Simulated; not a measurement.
C2HClFIn (charge −1): geometry relaxation

System: C2HClFIn, charge −1, multiplicity 2.
Method: PBE0/def2-SVP, UKS, core potentials def2-SVP.

The geometry comes from this level: PBE0-D4/def2-TZVP. Figures and captions count atoms from 1; the log counts them from 0 in places.

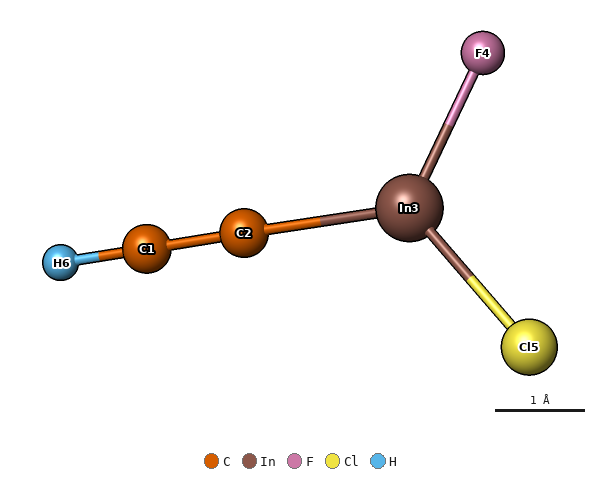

The structure as given in the input (ball-and-stick view, seen at a tilt; atoms are numbered from 1 in the order of the input). Sticks mark near contacts. Bond lengths as drawn: Cl–In 2.29 Å, C–C 1.21 Å, C–H 1.07 Å, C–In 2.05 Å and F–In 1.93 Å.

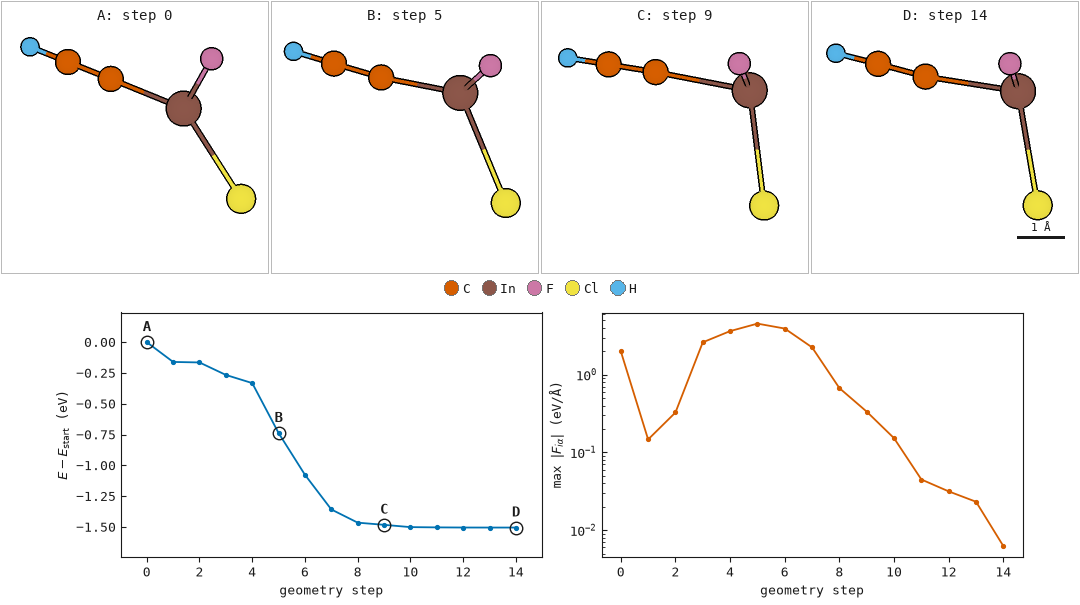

Frames of the relaxation (ball-and-stick view, seen at a tilt) above the curves, on which the letters mark them (the first geometry is step 0 here and step 1 in the log).

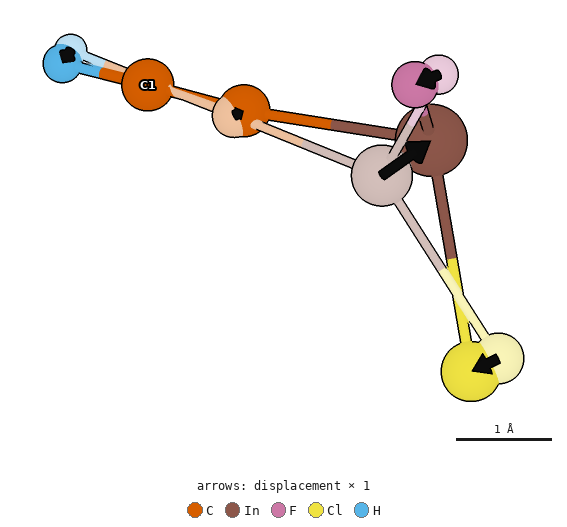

Start (faint) and end (solid) with the displacements as black arrows, at true length (ball-and-stick view, seen at a tilt). The two geometries are laid on each other by the best rigid fit. In3 moves most after the best rigid fit: 0.70 Å. By element the largest moves are In 0.70 Å, Cl 0.32 Å, F 0.31 Å, H 0.19 Å, C 0.12 Å. Among the contacts that change: In3–Cl5 2.293 → 2.471 Å, C2–In3 2.048 → 2.206 Å, In3–F4 1.933 → 2.015 Å, C1–C2 1.206 → 1.226 Å. Among the angles that change: C2–In3–Cl5 127.6° → 107.8°, C2–In3–F4 120.7° → 106.6°, C1–C2–In3 179.4° → 171.8°. Over 14 geometry steps the energy falls by 1.505 eV. The largest force component goes from 2 to 0.0062 eV/Å. (Atoms are counted from 1 in the order of the input.)

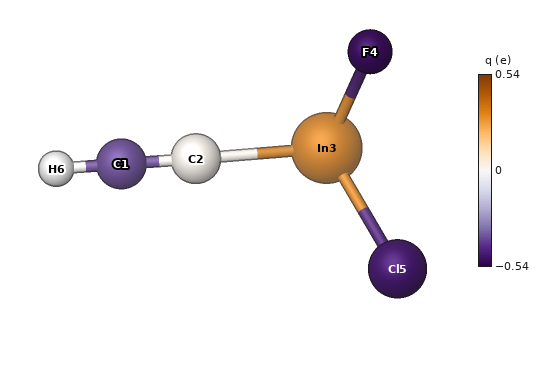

Mulliken charges, as the colour of each atom (ball-and-stick view, seen on its broad side; atoms are numbered from 1 in the order of the input). By element: C −0.38 to +0.02, In +0.36, F −0.51, Cl −0.47 and H −0.01 e.

The input that produced these results follows, with the program's output.

**The input**
```yaml
crystal:
  periodic: [false, false, false]
  atoms:
    - symbol: C
      position_ang: [1.088300, 0.340300, 1.700800]
    - symbol: C
      position_ang: [0.438900, 0.120100, 0.708700]
    - symbol: In
      position_ang: [-0.655800, -0.235700, -0.984700]
    - symbol: F
      position_ang: [-1.773600, -1.806600, -1.123700]
    - symbol: Cl
      position_ang: [-0.759200, 1.049500, -2.880900]
    - symbol: H
      position_ang: [1.661500, 0.532400, 2.579900]
basis:
  gaussian:
    orbitals: def2-SVP
hamiltonian:
  xc: pbe0
magnetization:
  spin_polarized: true
  initial_magnetization: 1
relax: {}
total_charge: -1
```

Launched with:
```bash
dft run input.yaml --threads 1 --pin off --max-ram 3480MiB --events-out events.jsonl --progress --plain --runs-dir runs
```

**What the program printed**
```
The last accepted step is kept in runs//last_step.txt (removed where the run ends without a failure and the disk answers)
Functional definition: PBE0
  name "PBE0"
  parameter a = 0.25
  parameter kappa = 0.804
  parameter beta = 0.06672455060314922
  exchange = (1 - a)*pbe_x(kappa = kappa, mu = beta*pi^2/3) + a*exact_x
  correlation = pbe_c(beta = beta)
1057 factors; integrals over basis functions are off by at most 1.9e-4 eV
mean field evaluation 1: about -22480.1027 eV, gradient 3.1e1 eV
mean field evaluation 2: about -22440.9133 eV, gradient 7.7e1 eV
mean field evaluation 4: about -22486.0301 eV, gradient 1.1e1 eV
mean field evaluation 8: about -22486.6029 eV, gradient 5.4e-1 eV
mean field evaluation 16: about -22486.6055 eV, gradient 1.3e-3 eV
mean field evaluation 32: about -22486.2814 eV, gradient 1.4e0 eV
mean field -22486.60550074 eV, -826.3675101834 hartree, gradient 2.3e-5 eV, S^2 0.757026; 3 other end points of the search recorded, 0 dependent functions left out
the calculation of the forces begins
reference -22486.60553653 eV, -826.3675114989 hartree; 31, 30 occupied and 60, 61 virtual orbitals, 1057 factors
relax step   1: F+E_penalty+E_count = -22486.60550074 eV  Δ(F+E_penalty+E_count) = +0.000e0 eV  max|allowed force component| = 1.996e0 eV/Å  Δτ_max = 0.0000 Å  (90 SCF iters, accepted)
these checks for a lower state are left out or cut short: starts, cluster_reference, orbital_swaps, neighbouring_geometries, increment
1057 factors; integrals over basis functions are off by at most 2.2e-4 eV
mean field -22486.76605349 eV, -826.3734103884 hartree, gradient 7.7e-6 eV, S^2 0.758448; 0 other end points of the search recorded, 0 dependent functions left out
[... from here on the field's lines of each further geometry are left out, up to the last ...]
relax step   2: F+E_penalty+E_count = -22486.76605349 eV  Δ(F+E_penalty+E_count) = -1.606e-1 eV  max|allowed force component| = 1.467e-1 eV/Å  Δτ_max = 0.0967 Å  (51 SCF iters, accepted)
relax step   3: F+E_penalty+E_count = -22486.77014657 eV  Δ(F+E_penalty+E_count) = -4.093e-3 eV  max|allowed force component| = 3.257e-1 eV/Å  Δτ_max = 0.0258 Å  (51 SCF iters, accepted)
relax step   4: F+E_penalty+E_count = -22486.87142970 eV  Δ(F+E_penalty+E_count) = -1.013e-1 eV  max|allowed force component| = 2.602e0 eV/Å  Δτ_max = 0.1990 Å  (52 SCF iters, accepted)
relax step   5: F+E_penalty+E_count = -22486.93774485 eV  Δ(F+E_penalty+E_count) = -6.632e-2 eV  max|allowed force component| = 3.625e0 eV/Å  Δτ_max = 0.1960 Å  (47 SCF iters, accepted)
relax step   6: F+E_penalty+E_count = -22487.34319123 eV  Δ(F+E_penalty+E_count) = -4.054e-1 eV  max|allowed force component| = 4.525e0 eV/Å  Δτ_max = 0.1632 Å  (42 SCF iters, accepted)
relax step   7: F+E_penalty+E_count = -22487.68218176 eV  Δ(F+E_penalty+E_count) = -3.390e-1 eV  max|allowed force component| = 3.911e0 eV/Å  Δτ_max = 0.1398 Å  (42 SCF iters, accepted)
relax step   8: F+E_penalty+E_count = -22487.96319030 eV  Δ(F+E_penalty+E_count) = -2.810e-1 eV  max|allowed force component| = 2.239e0 eV/Å  Δτ_max = 0.1935 Å  (39 SCF iters, accepted)
relax step   9: F+E_penalty+E_count = -22488.07035710 eV  Δ(F+E_penalty+E_count) = -1.072e-1 eV  max|allowed force component| = 6.704e-1 eV/Å  Δτ_max = 0.1591 Å  (39 SCF iters, accepted)
relax step  10: F+E_penalty+E_count = -22488.08801800 eV  Δ(F+E_penalty+E_count) = -1.766e-2 eV  max|allowed force component| = 3.340e-1 eV/Å  Δτ_max = 0.1539 Å  (39 SCF iters, accepted)
relax step  11: F+E_penalty+E_count = -22488.10657510 eV  Δ(F+E_penalty+E_count) = -1.856e-2 eV  max|allowed force component| = 1.522e-1 eV/Å  Δτ_max = 0.0707 Å  (40 SCF iters, accepted)
relax step  12: F+E_penalty+E_count = -22488.10870170 eV  Δ(F+E_penalty+E_count) = -2.127e-3 eV  max|allowed force component| = 4.480e-2 eV/Å  Δτ_max = 0.0291 Å  (39 SCF iters, accepted)
relax step  13: F+E_penalty+E_count = -22488.10981599 eV  Δ(F+E_penalty+E_count) = -1.114e-3 eV  max|allowed force component| = 3.151e-2 eV/Å  Δτ_max = 0.0359 Å  (38 SCF iters, accepted)
relax step  14: F+E_penalty+E_count = -22488.11007781 eV  Δ(F+E_penalty+E_count) = -2.618e-4 eV  max|allowed force component| = 2.318e-2 eV/Å  Δτ_max = 0.0192 Å  (39 SCF iters, accepted)
the calculation of the forces begins
reference -22488.11015328 eV, -826.4228051443 hartree; 31, 30 occupied and 60, 61 virtual orbitals, 1057 factors
relax step  15: F+E_penalty+E_count = -22488.11011887 eV  Δ(F+E_penalty+E_count) = -4.107e-5 eV  max|allowed force component| = 6.238e-3 eV/Å  Δτ_max = 0.0047 Å  (30 SCF iters, accepted)
1057 factors; integrals over basis functions are off by at most 2.3e-4 eV
mean field evaluation 160: about -22488.1101 eV, gradient 2.8e-3 eV
mean field -22488.11011887 eV, -826.4228038800 hartree, gradient 2.1e-5 eV, S^2 0.752005; 1 other end points of the search recorded, 0 dependent functions left out
the calculation of the forces begins
reference -22488.11015328 eV, -826.4228051443 hartree; 31, 30 occupied and 60, 61 virtual orbitals, 1057 factors
Total energy: -22488.11015328 eV, -826.4228051443 hartree
Atom 0 at     1.033523     0.381700     1.689591 Å, force     0.000920     0.000989     0.002204 eV/Å
Atom 1 at     0.485796     0.048838     0.644557 Å, force     0.003413    -0.002313     0.000353 eV/Å
Atom 2 at    -0.240089    -0.720692    -1.290793 Å, force    -0.006238     0.005272    -0.002033 eV/Å
Atom 3 at    -2.007649    -1.616992    -0.928007 Å, force     0.000191    -0.003386     0.000186 eV/Å
Atom 4 at    -0.768246     1.220048    -2.725853 Å, force     0.002123    -0.001071    -0.001444 eV/Å
Atom 5 at     1.496765     0.687099     2.610604 Å, force    -0.000409     0.000509     0.000735 eV/Å
Dipole moment:     0.459567    -0.168580     0.058368 e Å
```

**Trajectory as extended XYZ (Å, eV, eV/Å), 15 frames, from step=1 to step=15**
```
6
Properties=species:S:1:pos:R:3:forces:R:3 step=1 energy=-22486.60550
C     1.0883    0.3403    1.7008    1.2972   0.4291   1.9963
C     0.4389    0.1201    0.7087   -1.2069  -0.3552  -1.9135
In   -0.6558   -0.2357   -0.9847    0.7004   0.1435   1.1899
F    -1.7736   -1.8066   -1.1237   -0.8391  -1.1143  -0.1886
Cl   -0.7592    1.0495   -2.8809   -0.0934   0.8504  -1.3028
H     1.6615    0.5324    2.5799    0.1419   0.0465   0.2186
6
Properties=species:S:1:pos:R:3:forces:R:3 step=2 energy=-22486.76605
C     1.1186    0.3515    1.7460   -0.0592  -0.0293  -0.0807
C     0.4543    0.1241    0.7337   -0.0525   0.0313  -0.1092
In   -0.6599   -0.2539   -0.9697    0.1467   0.0690   0.1324
F    -1.8259   -1.8500   -1.1694   -0.0713  -0.0568  -0.0460
Cl   -0.7823    1.0819   -2.9690   -0.0035  -0.0280   0.0473
H     1.6953    0.5464    2.6284    0.0399   0.0139   0.0561
6
Properties=species:S:1:pos:R:3:forces:R:3 step=3 energy=-22486.77015
C     1.1206    0.3567    1.7446    0.0005  -0.0213  -0.0157
C     0.4566    0.1284    0.7323   -0.1842   0.1207   0.0582
In   -0.6542   -0.2644   -0.9606    0.3257  -0.2266  -0.1173
F    -1.8393   -1.8484   -1.1914   -0.0918   0.0720   0.0427
Cl   -0.7815    1.0755   -2.9530   -0.0785   0.0604   0.0376
H     1.6979    0.5523    2.6282    0.0283  -0.0051  -0.0054
6
Properties=species:S:1:pos:R:3:forces:R:3 step=4 energy=-22486.87143
C     1.1321    0.3979    1.7350    0.2567  -0.0210   0.2428
C     0.4837    0.1554    0.7155   -0.1732   1.2309   2.1510
In   -0.5681   -0.3718   -0.9130    0.3952  -2.6019  -2.4030
F    -1.9601   -1.8244   -1.3477   -0.0652   0.7728   0.6821
Cl   -0.7912    1.0376   -2.8233   -0.3489   0.7791  -0.2668
H     1.7037    0.6052    2.6337   -0.0647  -0.1600  -0.4060
6
Properties=species:S:1:pos:R:3:forces:R:3 step=5 energy=-22486.93774
C     1.1451    0.4412    1.7342   -0.0456  -0.1419  -0.1963
C     0.5171    0.1724    0.6995    1.0128   1.8396   3.6249
In   -0.4613   -0.5067   -0.8884   -1.4363  -3.1901  -3.6059
F    -2.1004   -1.8097   -1.4837    0.8571   1.1163   0.9977
Cl   -0.8046    1.0336   -2.7112   -0.0890   0.6050  -0.1052
H     1.7042    0.6693    2.6497   -0.2989  -0.2288  -0.7152
6
Properties=species:S:1:pos:R:3:forces:R:3 step=6 energy=-22487.34319
C     1.1468    0.4312    1.7674   -1.4234  -0.8363  -2.4722
C     0.5189    0.1108    0.7162    1.5998   1.8731   4.5245
In   -0.4622   -0.5625   -0.9768   -0.5435  -1.6468  -2.9195
F    -2.0964   -1.8335   -1.3573    0.5292   0.8680   0.7066
Cl   -0.7955    1.1537   -2.8213   -0.0343  -0.1010   0.5854
H     1.6885    0.7002    2.6719   -0.1279  -0.1569  -0.4249
6
Properties=species:S:1:pos:R:3:forces:R:3 step=7 energy=-22487.68218
C     1.1222    0.4224    1.7572   -1.6531  -1.1178  -2.9458
C     0.5162    0.0469    0.7088    1.4232   1.6016   3.9107
In   -0.4316   -0.6438   -1.0826    0.3567  -0.3814  -1.8499
F    -2.0840   -1.8098   -1.2201   -0.0786   0.3279   0.4168
Cl   -0.7624    1.2448   -2.8139   -0.0413  -0.3649   0.6239
H     1.6397    0.7395    2.6507   -0.0069  -0.0654  -0.1556
6
Properties=species:S:1:pos:R:3:forces:R:3 step=8 energy=-22487.96319
C     1.0760    0.4169    1.7163   -1.1323  -0.9473  -2.1875
C     0.5131   -0.0068    0.6784    0.8527   0.9463   2.2395
In   -0.3536   -0.7574   -1.2184    0.5241   0.5440  -0.6987
F    -2.0816   -1.7536   -1.0626   -0.2572   0.0417   0.1959
Cl   -0.7140    1.3204   -2.7196    0.0081  -0.5785   0.4741
H     1.5603    0.7806    2.6060    0.0047  -0.0061  -0.0233
6
Properties=species:S:1:pos:R:3:forces:R:3 step=9 energy=-22488.07036
C     1.0355    0.4262    1.6653   -0.3075  -0.3182  -0.6704
C     0.4870    0.0180    0.6397    0.2124   0.0648   0.5716
In   -0.2636   -0.8328   -1.2611   -0.1643   0.4980  -0.1628
F    -2.0887   -1.6750   -1.0322    0.1702   0.0544   0.0595
Cl   -0.6864    1.2830   -2.5674    0.0566  -0.3717   0.0980
H     1.5162    0.7805    2.5558    0.0326   0.0726   0.1040
6
Properties=species:S:1:pos:R:3:forces:R:3 step=10 energy=-22488.08802
C     1.0096    0.3834    1.6735   -0.0607  -0.1173  -0.1560
C     0.4340   -0.0530    0.6824    0.0888   0.0575  -0.1923
In   -0.2472   -0.7554   -1.3161    0.2725   0.2494   0.1999
F    -1.9993   -1.6216   -0.9188   -0.3340  -0.1756  -0.0345
Cl   -0.7119    1.2773   -2.6559   -0.0089  -0.0693   0.0080
H     1.5149    0.7695    2.5350    0.0422   0.0553   0.1749
6
Properties=species:S:1:pos:R:3:forces:R:3 step=11 energy=-22488.10658
C     1.0285    0.3963    1.6819    0.0508  -0.0204   0.0267
C     0.4617    0.0090    0.6641    0.0602   0.0531   0.0999
In   -0.2543   -0.7482   -1.2848    0.0262   0.0040   0.0601
F    -2.0334   -1.6419   -0.9774   -0.0019   0.0003   0.0097
Cl   -0.7295    1.2426   -2.6594   -0.0178   0.0225  -0.0442
H     1.5272    0.7421    2.5757   -0.1175  -0.0594  -0.1522
6
Properties=species:S:1:pos:R:3:forces:R:3 step=12 energy=-22488.10870
C     1.0299    0.3916    1.6861    0.0315  -0.0246  -0.0004
C     0.4693    0.0179    0.6614    0.0099   0.0324   0.0289
In   -0.2498   -0.7376   -1.2834   -0.0103   0.0052   0.0037
F    -2.0261   -1.6356   -0.9639    0.0178   0.0111   0.0067
Cl   -0.7427    1.2375   -2.6849   -0.0041  -0.0106  -0.0051
H     1.5194    0.7262    2.5847   -0.0448  -0.0136  -0.0338
6
Properties=species:S:1:pos:R:3:forces:R:3 step=13 energy=-22488.10982
C     1.0310    0.3858    1.6903    0.0074  -0.0241  -0.0315
C     0.4782    0.0359    0.6535   -0.0034   0.0198   0.0086
In   -0.2435   -0.7244   -1.2862   -0.0198  -0.0077  -0.0137
F    -2.0143   -1.6245   -0.9430    0.0160   0.0082   0.0021
Cl   -0.7597    1.2260   -2.7143    0.0015  -0.0070   0.0049
H     1.5084    0.7011    2.5999   -0.0018   0.0108   0.0296
6
Properties=species:S:1:pos:R:3:forces:R:3 step=14 energy=-22488.11008
C     1.0317    0.3829    1.6916    0.0048  -0.0130  -0.0232
C     0.4839    0.0486    0.6470   -0.0009   0.0094   0.0117
In   -0.2414   -0.7185   -1.2894   -0.0076  -0.0038  -0.0081
F    -2.0077   -1.6195   -0.9297    0.0052   0.0037  -0.0003
Cl   -0.7675    1.2203   -2.7290    0.0010  -0.0035   0.0049
H     1.5013    0.6863    2.6097   -0.0026   0.0072   0.0149
6
Properties=species:S:1:pos:R:3:forces:R:3 step=15 energy=-22488.11012
C     1.0335    0.3817    1.6896    0.0009   0.0010   0.0022
C     0.4858    0.0488    0.6446    0.0034  -0.0023   0.0004
In   -0.2401   -0.7207   -1.2908   -0.0062   0.0053  -0.0020
F    -2.0076   -1.6170   -0.9280    0.0002  -0.0034   0.0002
Cl   -0.7682    1.2200   -2.7259    0.0021  -0.0011  -0.0014
H     1.4968    0.6871    2.6106   -0.0004   0.0005   0.0007
```

**Key numbers**

- outcome: converged
- total energy: −826.422805 hartree
- basis functions: 91
- largest force: 0.008 eV/Å
- ⟨S²⟩: 0.752
- SCF solution under orbital rotations: stable
- hardware: 1 thread of Arm Neoverse V2, 112 GiB of memory available, shared host
- wall time: 2.3 min
- peak memory: 0.3 GiB
